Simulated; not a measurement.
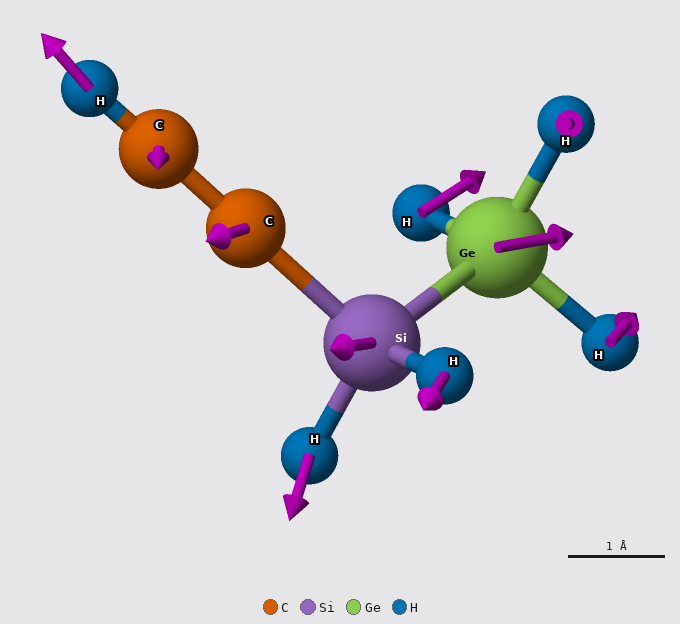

A relaxation of C$_{2}$H$_{6}$GeSi (coarse preliminary run). The starting structure is drawn; purple arrows show the displacements, 10 times their true length. The two geometries are superimposed by the best rigid fit.

A ball-and-stick model, seen at a tilt.

The start comes from a force field.

Method: RKS PBE-D4/def2-SVP.

Input file:
```yaml
crystal:
  periodic: [false, false, false]
  atoms:
    - {symbol: C, position_ang: [2.731400, -0.372400, 0.329500]}
    - {symbol: C, position_ang: [1.618200, 0.128800, -0.023300]}
    - {symbol: Si, position_ang: [-0.010000, 0.823400, -0.547600]}
    - {symbol: Ge, position_ang: [-1.605700, -0.516700, 0.256200]}
    - {symbol: H, position_ang: [3.616700, -0.738000, 0.598700]}
    - {symbol: H, position_ang: [-0.126600, 2.191800, 0.018100]}
    - {symbol: H, position_ang: [-0.013400, 0.880800, -1.997600]}
    - {symbol: H, position_ang: [-1.478500, -1.937700, -0.328900]}
    - {symbol: H, position_ang: [-1.603900, -0.571000, 1.849100]}
    - {symbol: H, position_ang: [-3.045100, 0.059800, -0.151200]}
basis:
  gaussian: {orbitals: def2-SVP}
hamiltonian: {xc: pbe, dispersion: d4}
relax: {f_tol: 0.03, max_steps: 200}
```

**What happened in the run?**

Over 4 geometry steps the energy falls by 11.1 kcal/mol. Largest force component: 7.1 eV/Å at the start, 0.024 eV/Å at the end. The atom that moves furthest after the best rigid fit is Ge4 (0.10 Å). Largest moves by element: Ge 0.10 Å, H 0.10 Å, Si 0.07 Å, C 0.06 Å. Near-neighbour distances that change, for instance: Si3–Ge4 2.233 → 2.395 Å, C1–H5 0.995 → 1.083 Å, Si3–H7 1.451 → 1.505 Å, Ge4–H10 1.603 → 1.553 Å. Among the angles between lasting bonds that change: H9–Ge4–H10 105.5° → 108.6°, Si3–Ge4–H9 112.3° → 110.1°, Ge4–Si3–H7 112.4° → 110.4°.

A run of the calculation behind this (10 atoms in its input) took 9.5 s of wall time on 4 threads of Arm Neoverse N1. Command: `dft run in.yaml --threads 4 --pin off --events-out ev --progress --plain --max-ram 10444MiB`. The host was shared, so the time is rough. The program was a development build.
